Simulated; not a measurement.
# Sb3P2: candidate structures, part 2 of 4

2 trial structures of Sb3P2 are relaxed, then compared.

DFT PBE, scalar-relativistic, plane waves, PAW. The steps go on from the part before.

## 3. The relaxation (candidate A)

input.yaml

```yaml
crystal:
  lattice:
    - [6.4704497532, 0.0, 0.0]
    - [0.0, 6.4704497532, 0.0]
    - [0.0, 0.0, 6.4704497532]
  atoms:
    - { symbol: Sb, position: [0.0, 0.5, 0.5] }
    - { symbol: Sb, position: [0.0, 0.5, 0.0] }
    - { symbol: Sb, position: [0.5, 0.0, 0.5] }
    - { symbol: Sb, position: [0.0, 0.0, 0.5] }
    - { symbol: Sb, position: [0.5, 0.0, 0.0] }
    - { symbol: Sb, position: [0.5, 0.5, 0.0] }
    - { symbol: P, position: [0.25, 0.25, 0.25] }
    - { symbol: P, position: [0.25, 0.75, 0.75] }
    - { symbol: P, position: [0.75, 0.75, 0.25] }
    - { symbol: P, position: [0.75, 0.25, 0.75] }
basis:
  ecutwfc: 420
kpoints:
  mp_grid: { grid: [6, 6, 6] }
hamiltonian:
  xc: pbe
scf:
  occupations: { method: gaussian, width: 0.1 }
output:
  forces: true
  stress: true
  eigenvalues: true
relax:
  adjacent_minimum: "off"
  f_tol: 0.01
  max_steps: 80
  cell: { stress_tol: 0.05 }
```

Launch:

```sh
$ dft run input.yaml --threads 1 --pin off --max-ram 2560MiB --backend cpu --events-out ev --progress --plain --runs-dir out
```

Log:

```text
Warning: RAYON_NUM_THREADS=1 ignored (pool sized by the plan → 1); use --threads N
Engine: dft, aarch64-unknown-linux-gnu
Pseudopotentials: kind: paw
Pseudopotential: Sb, paw, valence charge 15, recommended cutoff 420 eV (normal), Sb.paw
Pseudopotential: P, paw, valence charge 5, recommended cutoff 420 eV (normal), P.paw
Functional definition: PBE
  parameter kappa = 0.804
  parameter beta = 0.06672455060314922
  exchange = pbe_x(kappa = kappa, mu = beta*pi^2/3)
  correlation = pbe_c(beta = beta)
Crystal: 10 atoms, lattice volume = 270.897 Å³
Basis set: ecut = 420 eV, 5257 PW (Γ), exchange–correlation on 90×90×90 points (8 copies of the dense FFT grid, shifted against one another)
Bands: 66, of which v1, the nominal top of the filled ones, is band 55 counted from 1 (54 counted from 0)
Symmetry: 48 space group operations
Space group: Pn-3m (ITA 224), of the structure as read, at distance tolerance 6.5e-5 Å
k-points: 20 of 216
Non-local potential: Sb, projectors of the file, l = 0: 2, l = 1: 2, l = 2: 2, l = 3: 2
Non-local potential: P, projectors of the file, l = 0: 2, l = 1: 2, l = 2: 2
PAW form: soft (Blöchl's): semilocal exchange-correlation on the pseudo side does not see the compensation charge
PAW one-centre angular grid: Sb, 590 points (default); XC on 64 Gauss nodes
PAW one-centre angular grid: P, 110 points (default); XC on 64 Gauss nodes
Initial density: superposition of atomic densities (neutral atoms: chi_scale 0, normalization atom), corrected by the library's trained network
Initial wavefunctions: pseudopotential atomic-orbital guess
Functional: x = pbe(κ = 0.804, μ = 0.2195149727645171), c = pbe(β = 0.06672455060314922)
SCF iter   1: F=—  HF=-41924.928697 eV  |F-HF|=—  |Δ(HF+E_count)|=         —  Δρ=2.02e-3  dr2=1.38e-2  ethr=1.77e-3  ⟨swp⟩=7.7  Hψ=5388  notcnv=0
preconditioner: auto → LDOS  [metal: Δε(μ)=0.114 eV  Ē_g=7.533 eV  σ=0.100 eV  W_gap=0.47  n_scr=56 (ndim 8)  ℏωp=16.0 eV  f_vac=0.061  D(μ)=4.02/eV (n_scr^D=18)  β→1.0]
SCF iter   2: F=—  HF=-41924.924511 eV  |F-HF|=—  |Δ(HF+E_count)|=   4.19e-3  Δρ=7.73e-4  dr2=1.08e-3  ethr=1.25e-5  ⟨swp⟩=3.0  Hψ=2714  notcnv=0  defer=5
SCF iter   3: F=—  HF=-41924.924380 eV  |F-HF|=—  |Δ(HF+E_count)|=   1.30e-4  Δρ=2.51e-4  dr2=1.47e-4  ethr=9.85e-7  ⟨swp⟩=2.1  Hψ=2362  notcnv=0  defer=5
SCF iter   4: F=—  HF=-41924.924343 eV  |F-HF|=—  |Δ(HF+E_count)|=   3.78e-5  Δρ=4.64e-5  dr2=6.40e-6  ethr=1.34e-7  ⟨swp⟩=2.0  Hψ=2365  notcnv=0  defer=5
SCF iter   5: F=—  HF=-41924.924301 eV  |F-HF|=—  |Δ(HF+E_count)|=   4.13e-5  Δρ=1.28e-5  dr2=5.24e-7  ethr=5.82e-9  ⟨swp⟩=2.3  Hψ=1829  notcnv=0  defer=5
SCF iter   6: F=-41924.924301 eV  HF=-41924.924301 eV  |F-HF|=1.26e-8  |Δ(HF+E_count)|=   1.06e-8  Δρ=2.73e-6  dr2=1.68e-8  ethr=9.09e-11  ⟨swp⟩=11.9  Hψ=6121  notcnv=0
SCF 1 converged in 6 iterations: F = -41924.924301 eV  dr2 = 1.68e-8
relax step   1: F+E_penalty+E_count = -41924.92430129 eV  Δ(F+E_penalty+E_count) = +0.000e0 eV  max|allowed force component| = 4.950e-17 eV/Å  Δτ_max = 0.0000 Å  P = +2.677 GPa  Ω = 270.897 Å³  (6 SCF iters, dr2 threshold 1.00e-7 eV, accepted)
Crystal: 10 atoms, lattice volume = 295.756 Å³
Basis set: ecut = 420 eV, 5743 PW (Γ), exchange–correlation on 90×90×90 points (8 copies of the dense FFT grid, shifted against one another)
Initial density: handed on by an earlier stage of this run
Initial wavefunctions: those handed on with the density
iter 1 solved again at ethr=2.95e-5 eV; its pass at ethr=3.10e-3 eV (dr2=3.25e-2 eV) is discarded
SCF iter   1: F=—  HF=-41924.959355 eV  |F-HF|=—  |Δ(HF+E_count)|=         —  Δρ=2.15e-3  dr2=3.26e-2  ethr=2.95e-5  ⟨swp⟩=2.4  Hψ=7044  notcnv=0
preconditioner: auto → LDOS  [metal: Δε(μ)=0.093 eV  Ē_g=7.159 eV  σ=0.100 eV  W_gap=0.41  n_scr=80 (ndim 8)  ℏωp=15.3 eV  f_vac=0.087  D(μ)=4.70/eV (n_scr^D=26)  β→1.0]
SCF iter   2: F=—  HF=-41924.952815 eV  |F-HF|=—  |Δ(HF+E_count)|=   6.54e-3  Δρ=8.09e-4  dr2=2.58e-3  ethr=2.95e-5  ⟨swp⟩=2.0  Hψ=1842  notcnv=0
SCF iter   3: F=—  HF=-41924.952469 eV  |F-HF|=—  |Δ(HF+E_count)|=   3.46e-4  Δρ=1.37e-4  dr2=1.38e-4  ethr=2.35e-6  ⟨swp⟩=2.0  Hψ=1827  notcnv=0
SCF iter   4: F=—  HF=-41924.952431 eV  |F-HF|=—  |Δ(HF+E_count)|=   3.86e-5  Δρ=2.84e-5  dr2=4.14e-6  ethr=1.26e-7  ⟨swp⟩=2.5  Hψ=1871  notcnv=0
SCF iter   5: F=-41924.952430 eV  HF=-41924.952431 eV  |F-HF|=3.71e-8  |Δ(HF+E_count)|=   2.57e-8  Δρ=4.96e-6  dr2=1.42e-7  ethr=9.09e-10  ⟨swp⟩=9.1  Hψ=5726  notcnv=0
the search or the solves at the SCF's close seem to have found levels that the self-consistency loop had missed (the run counts 1). By its estimate they hold under 1e-12 electrons; where the run keeps them, the occupations were computed again with them
SCF 2 converged in 5 iterations: F = -41924.952430 eV  dr2 = 1.42e-7
relax step   2: F+E_penalty+E_count = -41924.95243047 eV  Δ(F+E_penalty+E_count) = -2.813e-2 eV  max|allowed force component| = 5.448e-17 eV/Å  Δτ_max = 0.0000 Å  P = -1.911 GPa  Ω = 295.756 Å³  energy of the carried Pulay correction = -4.551e-3 eV  (5 SCF iters, dr2 threshold 1.00e-6 eV, accepted)
Crystal: 10 atoms, lattice volume = 284.867 Å³
Basis set: ecut = 420 eV, 5497 PW (Γ), exchange–correlation on 90×90×90 points (8 copies of the dense FFT grid, shifted against one another)
iter 1 solved again at ethr=4.68e-6 eV; its pass at ethr=3.10e-3 eV (dr2=5.15e-3 eV) is discarded
SCF iter   1: F=—  HF=-41925.027689 eV  |F-HF|=—  |Δ(HF+E_count)|=         —  Δρ=8.64e-4  dr2=5.02e-3  ethr=4.68e-6  ⟨swp⟩=3.0  Hψ=6743  notcnv=0
preconditioner: auto → LDOS  [metal: Δε(μ)=0.044 eV  Ē_g=7.322 eV  σ=0.100 eV  W_gap=0.24  n_scr=56 (ndim 8)  ℏωp=15.6 eV  f_vac=0.067  D(μ)=4.21/eV (n_scr^D=18)  β→1.0]
SCF iter   2: F=—  HF=-41925.026628 eV  |F-HF|=—  |Δ(HF+E_count)|=   1.06e-3  Δρ=3.34e-4  dr2=4.56e-4  ethr=4.57e-6  ⟨swp⟩=2.0  Hψ=1832  notcnv=0
SCF iter   3: F=—  HF=-41925.026499 eV  |F-HF|=—  |Δ(HF+E_count)|=   1.29e-4  Δρ=5.52e-5  dr2=2.09e-5  ethr=4.14e-7  ⟨swp⟩=2.0  Hψ=1836  notcnv=0
SCF iter   4: F=-41925.026497 eV  HF=-41925.026497 eV  |F-HF|=6.08e-8  |Δ(HF+E_count)|=   2.03e-6  Δρ=1.02e-5  dr2=5.06e-7  ethr=9.09e-10  ⟨swp⟩=7.5  Hψ=6423  notcnv=0
SCF 3 converged in 4 iterations: F = -41925.026497 eV  dr2 = 5.06e-7
relax step   3: F+E_penalty+E_count = -41925.02649732 eV  Δ(F+E_penalty+E_count) = -7.407e-2 eV  max|allowed force component| = 7.031e-17 eV/Å  Δτ_max = 0.0000 Å  P = -0.153 GPa  Ω = 284.867 Å³  energy of the carried Pulay correction = -2.608e-3 eV  (4 SCF iters, dr2 threshold 1.00e-6 eV, accepted)
Crystal: 10 atoms, lattice volume = 283.955 Å³
iter 1 solved again at ethr=4.67e-8 eV; its pass at ethr=3.10e-3 eV (dr2=5.13e-5 eV) is discarded
SCF iter   1: F=—  HF=-41925.027082 eV  |F-HF|=—  |Δ(HF+E_count)|=         —  Δρ=8.38e-5  dr2=4.62e-5  ethr=4.67e-8  ⟨swp⟩=3.5  Hψ=6327  notcnv=0
preconditioner: auto → LDOS  [metal: Δε(μ)=0.042 eV  Ē_g=7.334 eV  σ=0.100 eV  W_gap=0.23  n_scr=56 (ndim 8)  ℏωp=15.6 eV  f_vac=0.069  D(μ)=4.23/eV (n_scr^D=18)  β→1.0]
SCF iter   2: F=—  HF=-41925.027072 eV  |F-HF|=—  |Δ(HF+E_count)|=   1.03e-5  Δρ=3.24e-5  dr2=4.13e-6  ethr=4.20e-8  ⟨swp⟩=2.0  Hψ=1821  notcnv=0
SCF iter   3: F=—  HF=-41925.027071 eV  |F-HF|=—  |Δ(HF+E_count)|=   7.09e-7  Δρ=5.98e-6  dr2=2.44e-7  ethr=3.75e-9  ⟨swp⟩=2.2  Hψ=1830  notcnv=0
SCF iter   4: F=-41925.027071 eV  HF=-41925.027071 eV  |F-HF|=1.92e-9  |Δ(HF+E_count)|=   2.80e-8  Δρ=1.39e-6  dr2=8.33e-9  ethr=5.34e-11  ⟨swp⟩=8.0  Hψ=5280  notcnv=0
SCF 4 converged in 4 iterations: F = -41925.027071 eV  dr2 = 8.33e-9
relax step   4: F+E_penalty+E_count = -41925.02707118 eV  Δ(F+E_penalty+E_count) = -5.739e-4 eV  max|allowed force component| = 4.788e-17 eV/Å  Δτ_max = 0.0000 Å  P = +0.010 GPa  Ω = 283.955 Å³  energy of the carried Pulay correction = -2.441e-3 eV  (4 SCF iters, dr2 threshold 5.88e-8 eV, accepted)
Initial wavefunctions: pseudopotential atomic-orbital guess (no wavefunctions were taken with the density)
iter 1 solved again at ethr=3.45e-7 eV; its pass at ethr=3.10e-3 eV (dr2=3.80e-4 eV) is discarded
SCF iter   1: F=—  HF=-41925.029559 eV  |F-HF|=—  |Δ(HF+E_count)|=         —  Δρ=3.93e-5  dr2=5.59e-7  ethr=3.45e-7  ⟨swp⟩=4.0  Hψ=8464  notcnv=0
preconditioner: auto → LDOS  [metal: Δε(μ)=0.042 eV  Ē_g=7.333 eV  σ=0.100 eV  W_gap=0.23  n_scr=56 (ndim 8)  ℏωp=15.6 eV  f_vac=0.070  D(μ)=4.23/eV (n_scr^D=18)  β→1.0]
SCF iter   2: F=—  HF=-41925.029527 eV  |F-HF|=—  |Δ(HF+E_count)|=   3.28e-5  Δρ=8.11e-6  dr2=8.82e-8  ethr=5.08e-10  ⟨swp⟩=3.0  Hψ=2768  notcnv=0
SCF iter   3: F=—  HF=-41925.029526 eV  |F-HF|=—  |Δ(HF+E_count)|=   4.81e-8  Δρ=1.66e-6  dr2=7.36e-9  ethr=8.02e-11  ⟨swp⟩=2.0  Hψ=2428  notcnv=0
SCF iter   4: F=-41925.029526 eV  HF=-41925.029526 eV  |F-HF|=8.00e-11  |Δ(HF+E_count)|=  5.38e-10  Δρ=2.55e-7  dr2=9.17e-11  ethr=1.00e-12  ⟨swp⟩=8.5  Hψ=7035  notcnv=0
SCF 5 converged in 4 iterations: F = -41925.029526 eV  dr2 = 9.17e-11
relax step   5: F+E_penalty+E_count = -41925.02952650 eV  Δ(F+E_penalty+E_count) = -2.455e-3 eV  max|allowed force component| = 5.065e-17 eV/Å  Δτ_max = 0.0000 Å  P = +0.011 GPa  Ω = 283.955 Å³  stress off target by 1.08e-2 GPa  SCF on the basis re-selected at this cell (its energy is not comparable with the rows above)  (4 SCF iters)
basis re-selected at this cell: Δ(F+E_penalty+E_count) = -2.455e-3 eV, ΔP = +0.000 GPa vs the last step (what re-selecting the basis moved, of the pressure what is left beyond the Pulay correction that the steps carried, after the strain that the cell walked since its last selection, with what the two solves' SCF thresholds leave and, on support functions, any second-order correction that the steps lacked; it is no measure of the basis error at this ecutwfc). This SCF's stress stands 1.08e-2 GPa from its target on what of the cell is left free (relax.cell.stress_tol is 5.00e-2 GPa) and its largest allowed force component is 5.07e-17 eV/Å (relax.f_tol is 1.00e-2 eV/Å): within both
SCF converged after 4 iterations
Free energy (F): -41925.029526 eV
Harris-Foulkes:  -41925.029526 eV  (|F-HF|=8.00e-11)
Internal energy: -41925.008371 eV  (E = F + TS)
E sigma→0 (E₀):  -41925.018949 eV
Entropy (-TS):   -0.021155 eV (-2.116 meV/atom)
Fermi energy:    7.972015 eV
--- Per-component energies (eV) ---
  E_band       = -1164.017218
  E_kinetic    = 1510.279330
  E_local      = -11350.039995  (includes V_loc(G=0)·N_el)
  E_nonlocal   = 2306.038457
  E_hartree    = 5086.111988
  E_xc         = -1070.956393
  E_vxc        = -812.955415  (∫ρ·V_xc dr)
  E_paw        = -29725.390203  (= ΣΔE_a)
  E_vpaw       = -2989.563883  (= ΣTr[D̂ρ^β])
  E_aug_tail   = 0.000005  (compensation charges beyond the density's cutoff)
  E_ewald      = -8681.051561
  E_smearing   = -0.021155  (= −TS)
  E_closure    = 0.000000  (closes the sum)
  Σ components = -41925.029526   (vs F -41925.029526, Δ=0.00e0)
--- Forces (eV/Å), atoms counted from 1 ---
  atom   1  Sb     0.00000000     0.00000000    -0.00000000
  atom   2  Sb    -0.00000000    -0.00000000     0.00000000
  atom   3  Sb     0.00000000     0.00000000    -0.00000000
  atom   4  Sb    -0.00000000    -0.00000000     0.00000000
  atom   5  Sb    -0.00000000    -0.00000000     0.00000000
  atom   6  Sb     0.00000000     0.00000000    -0.00000000
  atom   7  P      0.00000000    -0.00000000     0.00000000
  atom   8  P      0.00000000    -0.00000000    -0.00000000
  atom   9  P     -0.00000000    -0.00000000    -0.00000000
  atom  10  P      0.00000000    -0.00000000    -0.00000000
  max |Σ_I F_I| component: 1.39e-17 eV/Å
--- Stress (GPa, compression-positive) ---
        0.010815       0.000000      -0.000000
        0.000000       0.010815      -0.000000
       -0.000000      -0.000000       0.010815
  P = ⅓ Tr σ = 0.0108 GPa (0.108 kbar)
--- Band table (eV; the first three rows and the last of 20) ---
  k-point 0: bands = ["-21.4626", "-21.4477", "-21.4477", "-21.4188", "-21.4188", "-21.4166", "-21.4166", "-21.4166", "-21.4138", "-21.4138", "-21.4138", "-21.4079", "-21.3902", "-21.3902", "-21.3902", "-21.3871", "-21.3871", "-21.3871", "-21.3741", "-21.3741", "-21.3741", "-21.3728", "-21.3728", "-21.3728", "-21.3654", "-21.3574", "-21.3574", "-21.3393", "-21.3393", "-21.3257", "-5.2881", "-2.7297", "-2.7297", "-2.6975", "-2.6975", "-2.6975", "-0.2803", "-0.2803", "0.1424", "1.8668", "2.2788", "2.2788", "2.2788", "3.9454", "3.9454", "3.9454", "5.2609", "5.2609", "5.2609", "6.0240", "6.0240", "6.0240", "7.1938", "7.2780", "7.2780", "7.2780", "9.4579", "9.4579", "10.7494", "10.7494", "10.7494", "10.9991", "11.1306", "11.1306", "11.1306", "11.1727"]
  k-point 1: bands = ["-21.4598", "-21.4479", "-21.4428", "-21.4191", "-21.4164", "-21.4157", "-21.4152", "-21.4152", "-21.4140", "-21.4124", "-21.4124", "-21.4067", "-21.3905", "-21.3905", "-21.3900", "-21.3874", "-21.3873", "-21.3873", "-21.3753", "-21.3753", "-21.3741", "-21.3740", "-21.3740", "-21.3729", "-21.3665", "-21.3603", "-21.3574", "-21.3439", "-21.3391", "-21.3286", "-5.2091", "-3.4330", "-2.6919", "-2.6919", "-2.6377", "-1.9565", "-0.6512", "-0.2981", "0.1632", "1.5592", "2.2774", "2.2774", "2.8353", "3.7807", "3.7807", "4.2566", "5.3843", "5.3843", "5.3879", "6.0122", "6.0122", "6.0446", "6.5298", "7.6448", "7.6448", "8.0638", "8.6153", "9.2845", "10.2276", "10.2276", "10.3617", "10.8928", "10.8928", "11.0474", "11.1905", "11.2139"]
  k-point 2: bands = ["-21.4545", "-21.4486", "-21.4318", "-21.4202", "-21.4159", "-21.4145", "-21.4120", "-21.4120", "-21.4092", "-21.4092", "-21.4052", "-21.4015", "-21.3912", "-21.3912", "-21.3895", "-21.3881", "-21.3881", "-21.3879", "-21.3777", "-21.3777", "-21.3766", "-21.3766", "-21.3739", "-21.3732", "-21.3728", "-21.3708", "-21.3574", "-21.3529", "-21.3386", "-21.3339", "-4.9741", "-4.0691", "-2.6806", "-2.6806", "-2.3633", "-1.3136", "-1.2298", "-0.3836", "0.2448", "0.9711", "2.2644", "2.2644", "3.5951", "3.5951", "4.0454", "4.8280", "5.1295", "5.1295", "5.5726", "6.1437", "6.1510", "6.6764", "6.6764", "7.1105", "8.2432", "8.2432", "8.4121", "9.1692", "9.4217", "9.4217", "9.4896", "10.2605", "10.2605", "11.2348", "11.2480", "11.2498"]
  k-point 19: bands = ["-21.4007", "-21.3978", "-21.3978", "-21.3964", "-21.3964", "-21.3964", "-21.3957", "-21.3957", "-21.3957", "-21.3952", "-21.3952", "-21.3947", "-21.3922", "-21.3922", "-21.3922", "-21.3905", "-21.3905", "-21.3905", "-21.3894", "-21.3894", "-21.3894", "-21.3886", "-21.3886", "-21.3886", "-21.3858", "-21.3858", "-21.3858", "-21.3856", "-21.3856", "-21.3856", "-3.9318", "-3.9318", "-3.9318", "-2.6774", "-2.3239", "-2.3239", "-2.3239", "0.9078", "0.9078", "0.9078", "3.0929", "3.8384", "3.8384", "3.8384", "4.1497", "4.1497", "5.3745", "5.3745", "5.3745", "6.2692", "6.2692", "6.2692", "7.0424", "7.0424", "7.8882", "7.8882", "7.8882", "8.4730", "8.4730", "8.4730", "9.0301", "10.8937", "10.8937", "10.8937", "11.1194", "11.2976"]
--- Relaxed structure (4 steps of the walk, 4 accepted, 1 SCFs on fresh bases) ---
  F+E_penalty+E_count = -41925.02952650 eV   max|allowed force component| = 5.065e-17 eV/Å   (the final SCF, on the basis selected at the relaxed cell)
  cell:  # Å, volume = 283.9549 Å³
    - [6.572790438551675, 3.8518598887744726e-34, -1.0271626370065257e-33]
    - [3.8518598887744726e-34, 6.572790438551675, -7.061743129419863e-34]
    - [-5.135813185032629e-34, -7.061743129419863e-34, 6.572790438551675]
  atoms:
    - { symbol: Sb, position: [3.288529647771297e-34, 0.5, 0.5] }
    - { symbol: Sb, position: [-1.9203469083148111e-34, 0.5, 6.909415849908046e-35] }
    - { symbol: Sb, position: [0.5, -2.14246053586637e-34, 0.5] }
    - { symbol: Sb, position: [2.4699919032434806e-34, 5.953001778384125e-35, 0.5] }
    - { symbol: Sb, position: [0.5, -8.557440056427178e-35, -2.0200868176681408e-35] }
    - { symbol: Sb, position: [0.5, 0.5, 1.824560164204939e-35] }
    - { symbol: P, position: [0.25, 0.25, 0.25] }
    - { symbol: P, position: [0.25, 0.75, 0.75] }
    - { symbol: P, position: [0.75, 0.75, 0.25] }
    - { symbol: P, position: [0.75, 0.25, 0.75] }
```

Run time: 3.8 min. Hardware: 1 thread of Arm Neoverse N1, shared host; peak memory 0.63 GiB.

The steps of the relaxation:

| step | energy from step 1 (eV/cell) | largest force component (eV/Å) | pressure (GPa) | volume (Å³) |
| --- | --- | --- | --- | --- |
| 1 | 0.0000 | 0.0000 | 2.68 | 270.90 |
| 2 | -0.0281 | 0.0000 | -1.91 | 295.76 |
| 3 | -0.1022 | 0.0000 | -0.15 | 284.87 |
| 4 | -0.1028 | 0.0000 | 0.01 | 283.95 |
| 5 | -0.1052 | 0.0000 | 0.01 | 283.95 |

Step 1 is the start. Step 5 repeats the geometry before it on a plane-wave basis chosen anew for that cell, so its energy need not be comparable with the rows above.

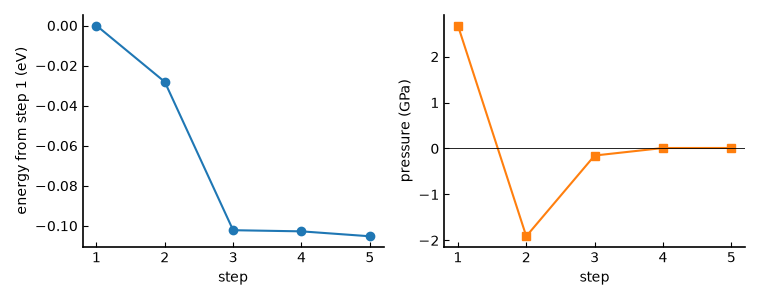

Energy and pressure along the relaxation.

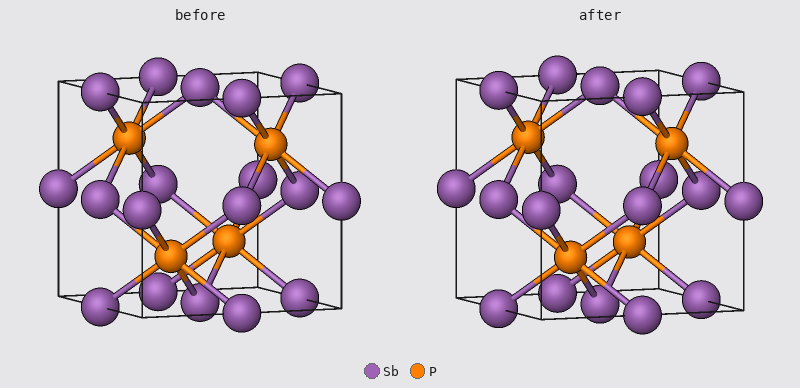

Before and after, at one scale.

|  | before | after | change |
| --- | --- | --- | --- |
| a (Å) | 6.470 | 6.573 | +1.6 % |
| b (Å) | 6.470 | 6.573 | +1.6 % |
| c (Å) | 6.470 | 6.573 | +1.6 % |
| volume (Å³/atom) | 27.09 | 28.40 | +4.8 % |
| shortest distance (Å) | 2.802 | 2.846 | +1.6 % |
| space group (0.01 Å) | Pn-3m | Pn-3m | same |

The run keeps the 48 symmetry operations of the start, so it could not have lowered the symmetry.

## 4. Candidate B: anti-tetradymite type (R-3m, No. 166)

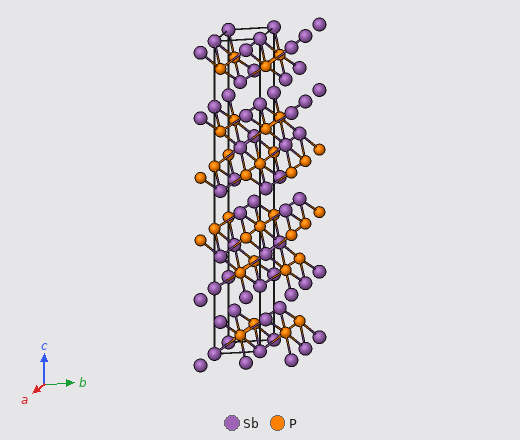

The start of candidate B, seen slightly off an axis (antimony purple, phosphorus orange); 2×2×1 cells, with atoms on the faces drawn twice.

```
Sb P
1.0
     1.95367    1.12795    9.05625
    -1.95367    1.12795    9.05625
     0.00000   -2.25590    9.05625
Sb P
3 2
Direct
  0.00000 0.00000 0.00000
  0.20950 0.20950 0.20950
  0.79050 0.79050 0.79050
  0.40000 0.40000 0.40000
  0.60000 0.60000 0.60000
```

## 5. Quick check of gap, pressure and forces (candidate B)

input.yaml

```yaml
crystal:
  lattice:
    - [1.9536702391, 1.1279520384, 9.0562525684]
    - [-1.9536702391, 1.1279520384, 9.0562525684]
    - [0.0, -2.2559040768, 9.0562525684]
  atoms:
    - { symbol: Sb, position: [0.0, 0.0, 0.0] }
    - { symbol: Sb, position: [0.2095, 0.2095, 0.2095] }
    - { symbol: Sb, position: [0.7905, 0.7905, 0.7905] }
    - { symbol: P, position: [0.4, 0.4, 0.4] }
    - { symbol: P, position: [0.6, 0.6, 0.6] }
basis:
  ecutwfc: 420
kpoints:
  mp_grid: { grid: [6, 6, 6] }
hamiltonian:
  xc: pbe
scf:
  occupations: { method: gaussian, width: 0.1 }
  lower_state_search: "off"
output:
  forces: true
  stress: true
  eigenvalues: true
```

Launch:

```sh
$ dft run input.yaml --threads 1 --pin off --max-ram 2560MiB --backend cpu --events-out ev --progress --plain --runs-dir out
```

Log (excerpt; [...] marks lines left out):

```text
Warning: RAYON_NUM_THREADS=1 ignored (pool sized by the plan → 1); use --threads N
[...]
[... 4 set-up lines as earlier in the session ...]
[...]
Crystal: 5 atoms, lattice volume = 119.741 Å³
[...]
  atom   2  Sb    -0.00000000     0.00000000    -0.31564048
  atom   3  Sb     0.00000000    -0.00000000     0.31564048
  atom   4  P     -0.00000000    -0.00000000    -0.41096639
  atom   5  P      0.00000000     0.00000000     0.41096639
[...]
--- Stress (GPa, compression-positive) ---
        0.113456      -0.000000      -0.000000
       -0.000000       0.113456       0.000000
       -0.000000       0.000000       0.123925
  P = ⅓ Tr σ = 0.1169 GPa (1.169 kbar)
--- Band table (eV; the first three rows and the last of 32) ---
[...]
```

It took 13 s on 1 thread of Arm Neoverse N1, shared host; peak memory 0.39 GiB.

From the probe: pressure 0.1 GPa, largest force 0.41 eV/Å, gap on this mesh none (metal). Stress or forces are large, so a loose relaxation on a coarse mesh comes first.

(Part 2 of 4 ends here.)
